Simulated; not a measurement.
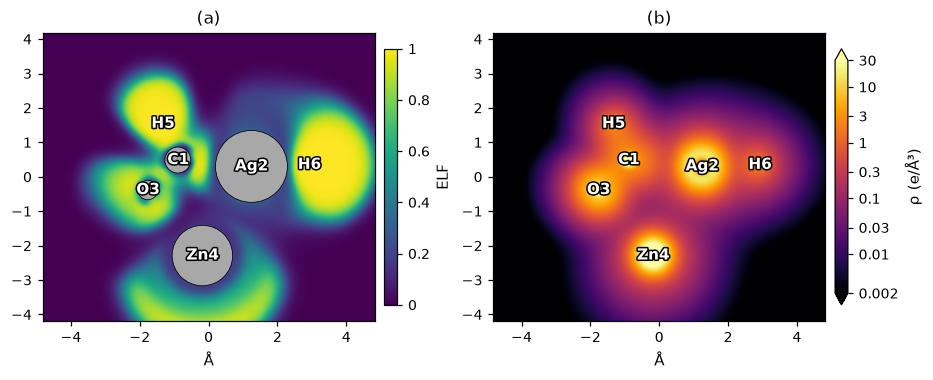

Figure. CH$_{2}$AgOZn (charge −1). (a) ELF; (b) electron density on the molecular plane. Grey discs cover the atomic cores in the ELF map.

Geometry: PBE0-D3(BJ)/def2-SVPD; core potentials replace the inner electrons of Ag.

Theory: isolated molecule in a Gaussian basis; Kohn-Sham density functional theory, functional PBE0.

The calculation's input:

```
basis:
  gaussian: {orbitals: def2-TZVPD}
crystal:
  periodic: [false, false, false]
  atoms:
    - {symbol: C, position_ang: [1.500742, 0.145762, -2.405005]}
    - {symbol: Ag, position_ang: [0.896223, 0.962427, -0.514506]}
    - {symbol: O, position_ang: [1.765437, -1.016923, -2.720811]}
    - {symbol: Zn, position_ang: [1.350673, -1.957350, -0.467553]}
    - {symbol: H, position_ang: [1.604508, 0.870513, -3.279752]}
    - {symbol: H, position_ang: [0.417784, 1.769271, 0.879720]}
total_charge: -1
hamiltonian: {xc: pbe0}
output: {forces: true, orbitals: {seedname: orbitals}}
```

Run with:

```sh
dft run input.yaml --threads 2 --pin off --max-ram 4350MiB --events-out events.jsonl --progress --plain --runs-dir runs
```

Question: What do the fields say about this system?

Answer:
- Atoms in the plane: C, Ag, O, Zn and H.
- Zn4···O3 (2.48 Å): the density falls to about 0.2 e/Å³ on the way; the ELF dips to about 0.10 between them.
- C–O (1.23 Å): ρ is about 3.2 e/Å³ halfway; the ELF peaks at about 0.85 between the atoms (a short, strongly polar bond).
- C–Ag (2.15 Å): ρ is about 0.67 e/Å³ halfway; the ELF peaks at about 0.95 in the valence shell of C, 0.6 Å from its nucleus, and is about 0.25 at the midpoint.
- C–H (1.14 Å): ρ at the midpoint is about 1.8 e/Å³; the ELF climbs to about 1 towards the hydrogen, as it does in any bond to H: an ordinary covalent bond to hydrogen.
- Ag–H (1.68 Å): ρ at the midpoint is about 1.4 e/Å³; the ELF climbs to about 1 towards the hydrogen.
- The ELF also peaks beside O3, away from the bonds: lone-pair regions.

Cost: the run behind this (6 atoms in its input) needed 7.2 s on 2 threads of Arm Neoverse V2. The host was shared with other jobs. The program was a development build.
